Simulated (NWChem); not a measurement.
**GeH3SF: energy and gradient calculation (part 1 of 2)**

System: GeH3SF, SMILES [F][GeH2][SH].
Method: HF/def2-SVP, RHF (NWChem 7.3.0).

The geometry comes from this level: PBE0-D4/def2-TZVP.

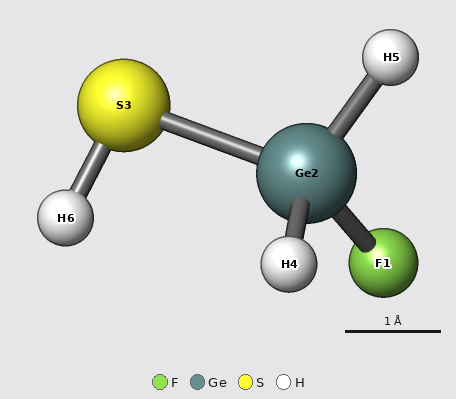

**Figure 1.** The input geometry (ball-and-stick view, seen at a tilt; atoms are numbered from 1 in the order of the input). Sticks mark near contacts. Bond lengths as drawn: F–Ge 1.74 Å, Ge–H 1.53 Å, Ge–S 2.20 Å and H–S 1.34 Å.

Input:
```
echo
start nw
title "FGeH3S hf"
memory stack 880 mb heap 220 mb global 1100 mb

geometry units bohr noautosym nocenter noautoz
F  -3.45252963  0.38304749  0.53800503
Ge -0.48528167  0.19483076 -0.86946299
S   2.44417177  0.88836025  1.99706257
H  -0.33259180 -2.48782444 -1.94603996
H  -0.35867002  2.33721327 -2.80662124
H   2.26464779 -1.43675877  2.99956228
end

basis spherical bse
* library def2-SVP
end

scf
thresh 1e-08
maxiter 80
end

task scf gradient
```

Hardware: 1 thread of AMD EPYC (Zen 5), 16 GiB of memory available, shared host.

Command:
```bash
nwchem nw.nw > nw.out
```

Log:
```
============================== echo of input deck ==============================
echo
start nw
title "FGeH3S hf"
memory stack 880 mb heap 220 mb global 1100 mb

geometry units bohr noautosym nocenter noautoz
F  -3.45252963  0.38304749  0.53800503
Ge -0.48528167  0.19483076 -0.86946299
S   2.44417177  0.88836025  1.99706257
H  -0.33259180 -2.48782444 -1.94603996
H  -0.35867002  2.33721327 -2.80662124
H   2.26464779 -1.43675877  2.99956228
end

basis spherical bse
* library def2-SVP
end

scf
thresh 1e-08
maxiter 80
end

task scf gradient
================================================================================

             Northwest Computational Chemistry Package (NWChem) 7.3.0
             --------------------------------------------------------

           Job information
           ---------------

    nwchem branch   = 7.3.0
    use scalapack   = T
    input           = nw.nw
    prefix          = nw.
    data base       = ./nw.db
    status          = startup
    nproc           =        1

           Memory information
           ------------------

    heap     =     28835840 doubles =      220.0 Mbytes
    stack    =    115343357 doubles =      880.0 Mbytes
    global   =    144179200 doubles =     1100.0 Mbytes (distinct from heap & stack)
    total    =    288358397 doubles =     2200.0 Mbytes
    verify   = yes
    hardfail = no

           Directory information
           ---------------------

  0 permanent = .
  0 scratch   = .

                                NWChem Input Module
                                -------------------

                                     FGeH3S hf
                                     ---------

                             Geometry "geometry" -> ""
                             -------------------------

 Output coordinates in a.u. (scale by  1.000000000 to convert to a.u.)

  No.       Tag          Charge          X              Y              Z
 ---- ---------------- ---------- -------------- -------------- --------------
    1 F                    9.0000    -3.45252963     0.38304749     0.53800503
    2 Ge                  32.0000    -0.48528167     0.19483076    -0.86946299
    3 S                   16.0000     2.44417177     0.88836025     1.99706257
    4 H                    1.0000    -0.33259180    -2.48782444    -1.94603996
    5 H                    1.0000    -0.35867002     2.33721327    -2.80662124
    6 H                    1.0000     2.26464779    -1.43675877     2.99956228

      Atomic Mass
      -----------

      F                 18.998400
      Ge                73.921900
      S                 31.972070
      H                  1.007825

 Effective nuclear repulsion energy (a.u.)     280.1974621477

            Nuclear Dipole moment (a.u.)
            ----------------------------
        X                 Y               Z
 ---------------- ---------------- ----------------
    -5.9216458200    22.3084057900     7.2191317900

            XYZ format geometry
            -------------------
     6
 geometry
 F                    -1.82700013     0.20270002     0.28470002
 Ge                   -0.25680002     0.10310001    -0.46010003
 S                     1.29340009     0.47010003     1.05680008
 H                    -0.17600001    -1.31650009    -1.02980007
 H                    -0.18980001     1.23680009    -1.48520011
 H                     1.19840009    -0.76030005     1.58730012

 ==============================================================================
                                internuclear distances
 ------------------------------------------------------------------------------
       center one      |      center two      | atomic units |       a.u.
 ------------------------------------------------------------------------------
    2 Ge               |   1 F                |     3.28952  |     3.28952
    3 S                |   2 Ge               |     4.15688  |     4.15688
    4 H                |   2 Ge               |     2.89465  |     2.89465
    5 H                |   2 Ge               |     2.89109  |     2.89109
    6 H                |   3 S                |     2.53839  |     2.53839
 ------------------------------------------------------------------------------
                         number of included internuclear distances:          5
 ==============================================================================

 ==============================================================================
                                 internuclear angles
 ------------------------------------------------------------------------------
        center 1       |       center 2       |       center 3       |  degrees
 ------------------------------------------------------------------------------
    1 F                |   2 Ge               |   3 S                |   109.33
    1 F                |   2 Ge               |   4 H                |   105.05
    1 F                |   2 Ge               |   5 H                |   106.49
    3 S                |   2 Ge               |   4 H                |   111.96
    3 S                |   2 Ge               |   5 H                |   107.91
    4 H                |   2 Ge               |   5 H                |   115.80
    2 Ge               |   3 S                |   6 H                |    94.00
 ------------------------------------------------------------------------------
                            number of included internuclear angles:          7
 ==============================================================================

 Summary of "ao basis" -> "" (spherical)
 ------------------------------------------------------------------------------
       Tag                 Description            Shells   Functions and Types
 ---------------- ------------------------------  ------  ---------------------
 *                          def2-SVP                  on all atoms

                      Basis "ao basis" -> "ao basis" (spherical)
                      -----
  [basis functions not shown]

 Summary of "ao basis" -> "ao basis" (spherical)
 ------------------------------------------------------------------------------
       Tag                 Description            Shells   Functions and Types
 ---------------- ------------------------------  ------  ---------------------
 F                          def2-SVP                 6       14   3s2p1d
 Ge                         def2-SVP                12       32   5s4p3d
 S                          def2-SVP                 8       18   4s3p1d
 H                          def2-SVP                 3        5   2s1p

                                 NWChem SCF Module
                                 -----------------

                                     FGeH3S hf

  ao basis        = "ao basis"
  functions       =    79
  atoms           =     6
  closed shells   =    30
  open shells     =     0
  charge          =   0.00
  wavefunction    = RHF
  input vectors   = atomic
  output vectors  = ./nw.movecs
  use symmetry    = F
  symmetry adapt  = F

 Summary of "ao basis" -> "ao basis" (spherical)
 ------------------------------------------------------------------------------
       Tag                 Description            Shells   Functions and Types
 ---------------- ------------------------------  ------  ---------------------
 F                          def2-SVP                 6       14   3s2p1d
 Ge                         def2-SVP                12       32   5s4p3d
 S                          def2-SVP                 8       18   4s3p1d
 H                          def2-SVP                 3        5   2s1p

 Forming initial guess at       0.0s

      Superposition of Atomic Density Guess
      -------------------------------------

 Sum of atomic energies:       -2573.18115721

      Non-variational initial energy
      ------------------------------

 Total energy =   -2573.732781
 1-e energy   =   -4143.651325
 2-e energy   =    1289.721082
 HOMO         =      -0.326016
 LUMO         =       0.057280

 Starting SCF solution at       0.3s

 ----------------------------------------------
         Quadratically convergent ROHF

 Convergence threshold     :          1.000E-08
 Maximum no. of iterations :           80
 Final Fock-matrix accuracy:          1.000E-10
 ----------------------------------------------

              iter       energy          gnorm     gmax       time
             ----- ------------------- --------- --------- --------
                 1    -2573.6064039680  9.80D-01  2.53D-01      0.6
                 2    -2573.6626637993  2.72D-01  4.92D-02      1.3
                 3    -2573.6693573773  1.90D-02  5.04D-03      2.2
                 4    -2573.6694106881  1.62D-04  4.76D-05      3.8
                 5    -2573.6694106929  1.81D-08  4.09D-09      6.6
                 6    -2573.6694106929  7.88D-10  2.62D-10      7.8

       Final RHF  results
       ------------------

         Total SCF energy =  -2573.669410692898
      One-electron energy =  -4144.166466356295
      Two-electron energy =   1290.299593515680
 Nuclear repulsion energy =    280.197462147717

        Time for solution =      7.6s

             Final eigenvalues
             -----------------

              1
    1 -405.2558
    2  -91.9332
    3  -52.1810
    4  -46.2826
    5  -46.2824
    6  -46.2818
    7  -26.2495
    8   -8.9695
    9   -7.2413
   10   -6.6570
   11   -6.6561
   12   -6.6540
   13   -5.2208
   14   -5.2198
   15   -5.2178
   16   -1.7064
   17   -1.6957
   18   -1.6926
   19   -1.6898
   20   -1.6894
   21   -1.5027
   22   -0.9815
   23   -0.7497
   24   -0.6343
   25   -0.6290
   26   -0.6099
   27   -0.5566
   28   -0.4932
   29   -0.4535
   30   -0.3967
   31    0.1388
   32    0.1421
   33    0.1601
   34    0.1917
   35    0.2136
   36    0.2993
   37    0.4020
   38    0.4274
   39    0.5065
   40    0.5126

                       ROHF Final Molecular Orbital Analysis
                       -------------------------------------

 Vector   21  Occ=2.000000D+00  E=-1.502744D+00
              MO Center= -1.7D+00,  1.9D-01,  2.2D-01, r^2= 5.2D-01
   Bfn.  Coefficient  Atom+Function         Bfn.  Coefficient  Atom+Function
  ----- ------------  ---------------      ----- ------------  ---------------
     2      0.586626  1 F  s                  3      0.451301  1 F  s
     1      0.298364  1 F  s
```

The NWChem run behind this (6 atoms in its input) needed 11 s of wall time on one thread of AMD EPYC 9R45 (Zen 5). The machine was shared with other jobs.
